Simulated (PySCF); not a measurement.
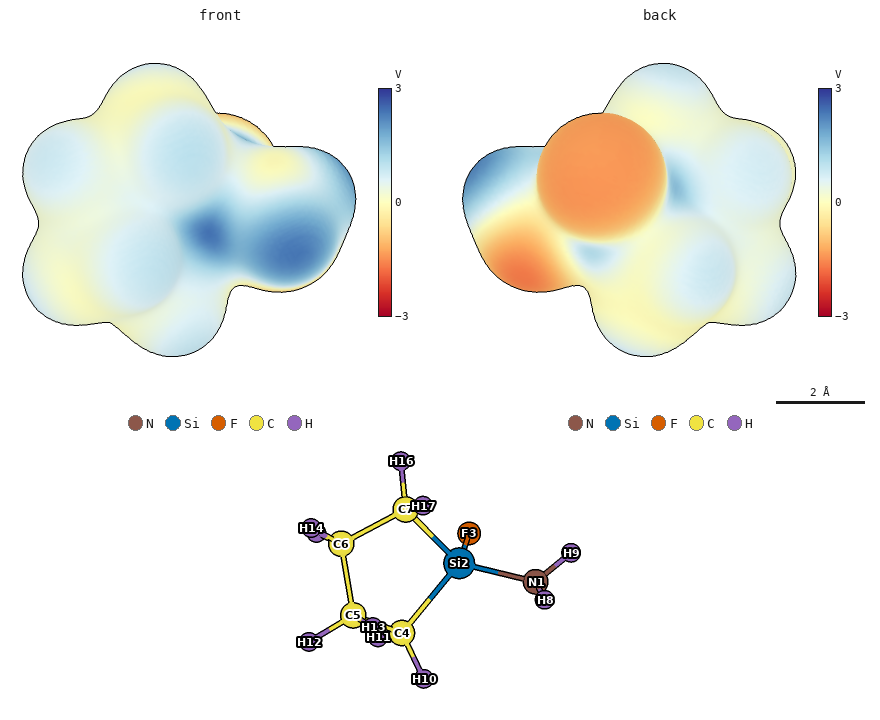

C₄H₁₀FNSi. The electrostatic potential painted on the density surface at 0.004 e/bohr³, seen from the front and from behind; the colour scale runs from red (negative) to blue (positive). The bare structure is drawn below in the same view.

Geometry: GFN2-xTB.

All numbers below come from PySCF 2.14.0, PBE0/pcSseg-1, SCF density, gas phase, non-relativistic.

```xyz
17

N     2.2692   -0.8515    0.9231
Si    1.0630   -0.4648   -0.2364
F     1.7435   -0.9558   -1.6259
C    -0.6263   -1.2642    0.0889
C    -1.5613   -0.0789    0.3522
C    -1.1547    1.0706   -0.5715
C     0.3565    1.2932   -0.4315
H     2.1371   -0.6185    1.8918
H     3.2349   -0.7532    0.6584
H    -0.6458   -1.9668    0.9184
H    -0.9643   -1.8056   -0.7942
H    -2.6075   -0.3501    0.1974
H    -1.4494    0.2442    1.3900
H    -1.7170    1.9771   -0.3387
H    -1.3814    0.7900   -1.6022
H     0.7437    1.8477   -1.2840
H     0.5529    1.8986    0.4544
```

Describe the electrostatic potential map.

The most negative region (about −1.6 V) lies over N1, the most positive (about +2.3 V) over Si2 and H8. N1 is a likely acceptor of a hydrogen bond.

How polar is the molecule by this calculation?

Its dipole moment is 2.34 D.

Time and hardware: the PBE0/pcSseg-1 NMR shielding run behind this (17 atoms in its input) took 56 s of wall time on one thread of Arm Neoverse N1, with a peak memory of 0.81 GiB. The host was shared, so the time is rough.
